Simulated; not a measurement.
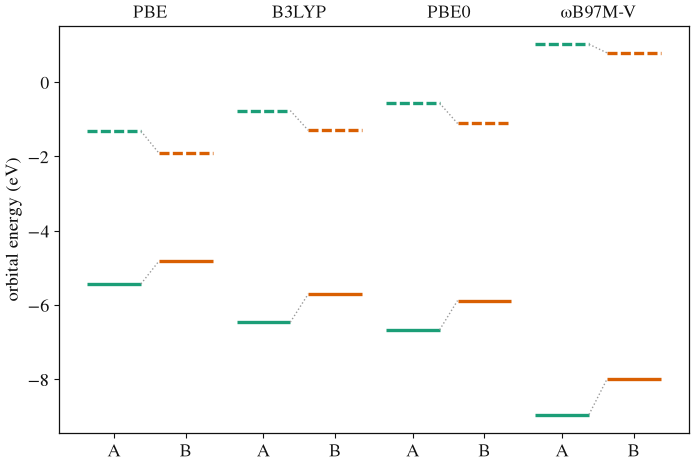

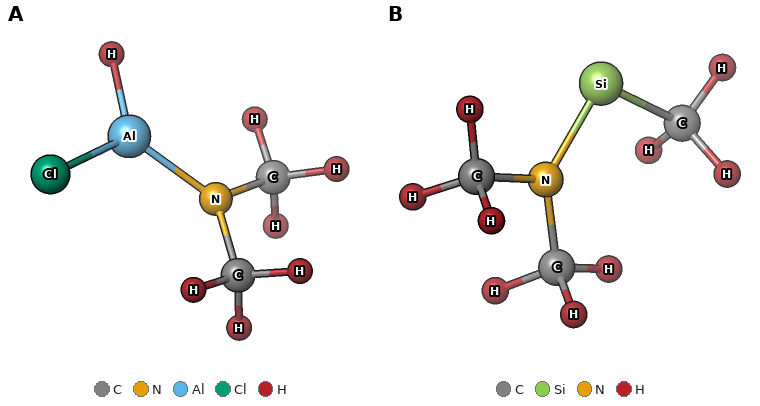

One change: A, C₂H₇AlClN (SMILES C[N](C)[AlH][Cl]), becomes B, C₃H₉NSi (SMILES C[Si]N(C)C). AlHCl (bound through Al) on N is replaced by CH₃Si (bound through Si). HOMO (solid) and LUMO (dashed) computed in def2-TZVPP at PBE0-D4/def2-TZVP geometries, both minima by their frequencies, gas phase. Empty levels above zero depend strongly on the basis.

Question: What does the change do to HOMO and LUMO?

Answer: PBE: the HOMO rises by 0.61 eV, the LUMO falls by 0.59 eV, and the separation goes from 4.12 to 2.91 eV. B3LYP: the HOMO rises by 0.76 eV, the LUMO falls by 0.53 eV, and the separation goes from 5.70 to 4.41 eV. PBE0: the HOMO rises by 0.79 eV, the LUMO falls by 0.55 eV, and the separation goes from 6.10 to 4.77 eV. ωB97M-V: the HOMO rises by 0.95 eV, the LUMO falls by 0.23 eV, and the separation goes from 9.97 to 8.79 eV.

Question: Do the functionals agree on the effect?

Answer: They agree on the direction for both levels; the HOMO shift lies between 0.61 and 0.95 eV and the LUMO shift between −0.59 and −0.23 eV, while the separations themselves differ by up to 5.9 eV between functionals.

Caveats: one conformer of each flexible molecule.
